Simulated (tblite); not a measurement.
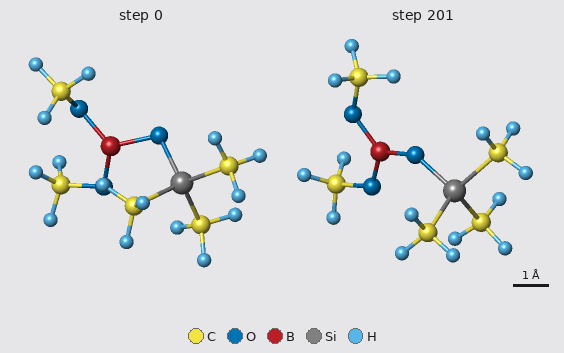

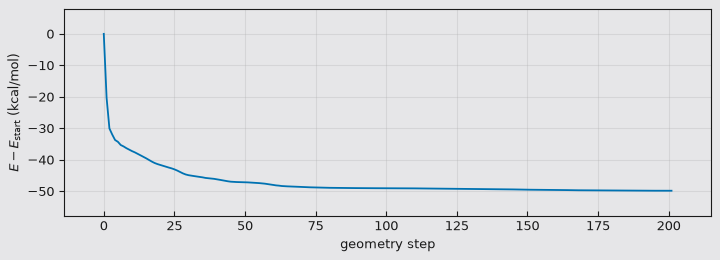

First and last geometry of a relaxation of C₅H₁₅BO₃Si, with the history of the run. The picture is a ball-and-stick view, seen from a free direction.

These are results of GFN2-xTB geometry optimisation, gas phase in tblite 0.8.0, not measurements. 

> What do the curves and the structures tell?

It converged. The energy falls by 49.8 kcal/mol in 201 geometry steps. The atom that moves furthest after the best rigid fit is an H atom (1.84 Å). By element the largest moves are H 1.84 Å, O 1.10 Å, C 0.96 Å, Si 0.45 Å, B 0.40 Å. Among the contacts that change: B–O 1.482 → 1.345 Å, B–O 1.455 → 1.364 Å, O–Si 1.723 → 1.636 Å, C–Si 1.855 → 1.906 Å. Bond angles that change, for instance: B–O–Si 106.4° → 140.9°, B–O–C 109.3° → 121.4°, C–O–B 112.7° → 122.0°. Among other motions, groups turn about C–Si by about 60°, O–Si by about 45°, C–O by about 45°. Cost: 8.6 s on 1 thread of Intel(R) Xeon(R) Processor @ 2.50GHz, on a shared host.
